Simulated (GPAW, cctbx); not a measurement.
# NaH: does the functional change the density? PBE, LDA and r²SCAN

NaH, cubic, space group Fm3̄m (No. 225), a = 4.808 Å. The same cell was run with PBE, LDA and r²SCAN in GPAW, and the bars show how far three structure factors of the conventional cell lie from those by PBE. The geometry is the one relaxed with PBE. Core electrons are frozen as in free atoms, for r²SCAN as in those by PBE.

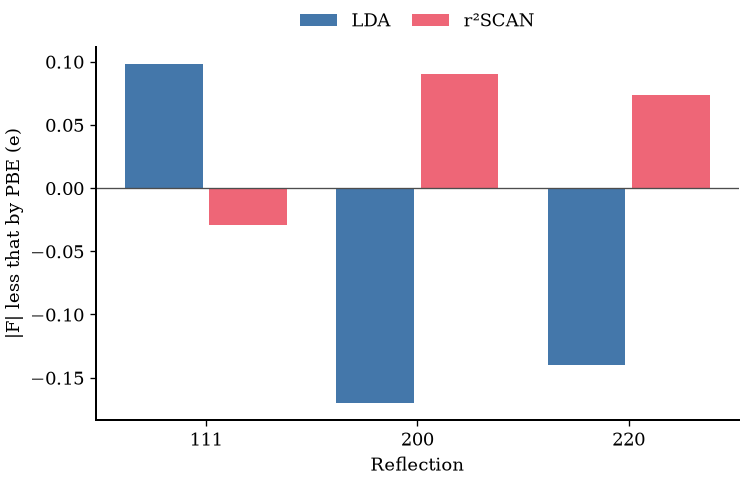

| functional | F(111) (e) | F(200) (e) | F(220) (e) |
| --- | --- | --- | --- |
| PBE | 31.301 | 35.348 | 29.045 |
| LDA | 31.399 | 35.178 | 28.905 |
| r²SCAN | 31.272 | 35.438 | 29.119 |

The largest difference is −0.170 e, by LDA on 200. For comparison, bonding itself changes |F| of 200 by 0.911 e with PBE, so the choice of functional is a small correction to it.

Unless a measurement is named, the values are calculated.

What the underlying runs cost (NaH), all on 1 thread of Intel Xeon at 2.80GHz (Skylake/Cascade Lake), shared host:

| program | run | level | atoms | k-mesh | cutoff | runs | wall time |
| --- | --- | --- | --- | --- | --- | --- | --- |
| GPAW | SCF and density | PBE | 2 | 8×8×8 | 550 eV | 1 | 13 s |
| cctbx | structure factors | – | – | – | – | 3 | 0.42 to 0.59 s each |
| GPAW | SCF and density | LDA | 2 | 8×8×8 | 550 eV | 1 | 12 s |
| GPAW | SCF and density | r2SCAN | 2 | 8×8×8 | 550 eV | 1 | 21 s |

Each time is that of one step. Some steps read the files of earlier runs, which need not all be listed here.
